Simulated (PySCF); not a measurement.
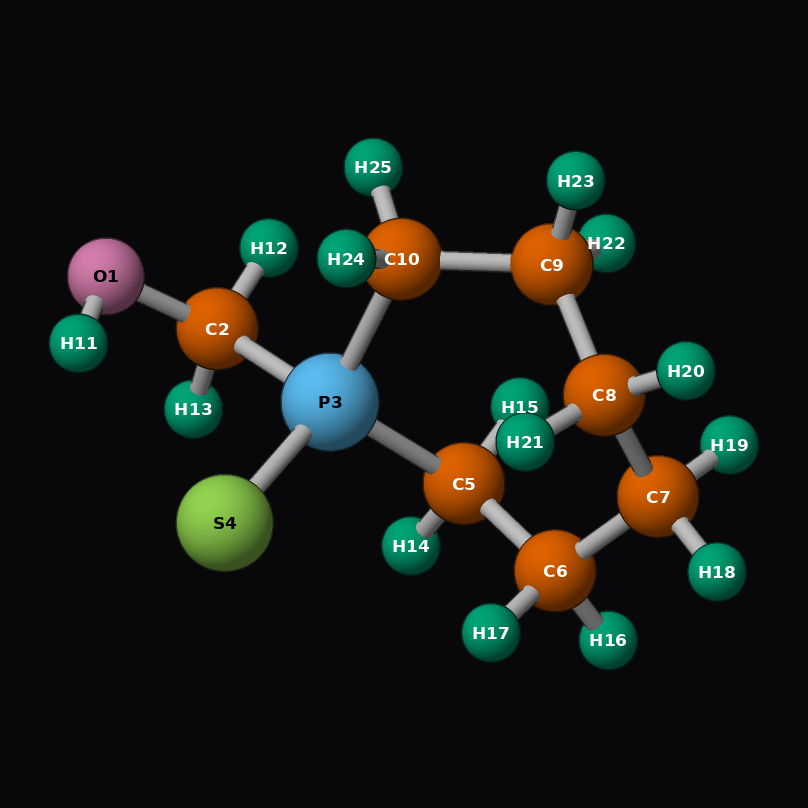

The geometry was computed by an optimisation with PBE0-D3(BJ)/def2-SVP. No frequency run is at hand to confirm it as a minimum. Method: GIAO PBE0/pcSseg-1 NMR shielding, non-relativistic, gas phase (PySCF 2.14.0). Principal shieldings σ11 ≤ σ22 ≤ σ33, span Ω = σ33 − σ11, skew κ = 3(σiso − σ22)/Ω.

Give the shielding tensors of the P atoms.

```json
{"atom": "P3", "σ11": "190.1", "σ22": "246.5", "σ33": "378.8", "σiso": "271.8", "Ω": "188.8", "κ": "0.40"}
```

Shieldings and span in ppm.

Timing: the PBE0/pcSseg-1 NMR shielding run behind this (25 atoms in its input) took 70 s of wall time on one thread of Arm Neoverse V1, with a peak memory of 1.2 GiB. The host was shared with other jobs.
